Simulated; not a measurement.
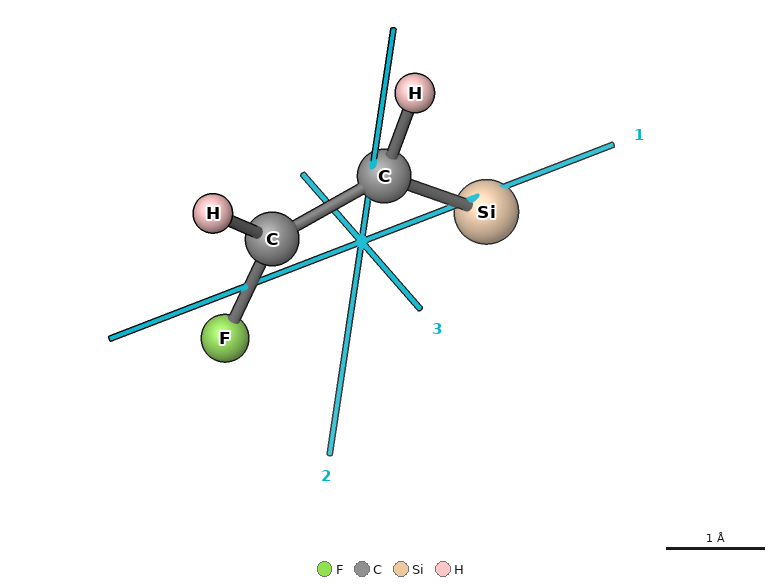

The three principal axes of inertia are drawn and numbered. Atoms fade into the background with distance from the viewer. The species has charge +1 and is a spin singlet. The computed structure is the end point of a PBE-D4/def2-SVP optimisation. No frequency run is at hand to confirm it as a minimum. Masses are those of the most abundant isotopes; constants are for the rigid equilibrium geometry.

Which line is the a axis (least moment of inertia), which b and which c?

a is line 1, b is line 2, c is line 3; the moments are 29.2, 138, 168 u Å².

Classify the rotor and give the rotational constants (cm⁻¹).

An asymmetric top (Cs): A = 0.577, B = 0.122, C = 0.101 cm⁻¹. Ray's parameter κ is −0.91, close to the prolate limit.

Cost: the calculation behind this (6 atoms in its input) took 13 s (wall time) on 2 threads of Intel Xeon Platinum 8488C. The host was shared, so the time is rough. The program was a development build.
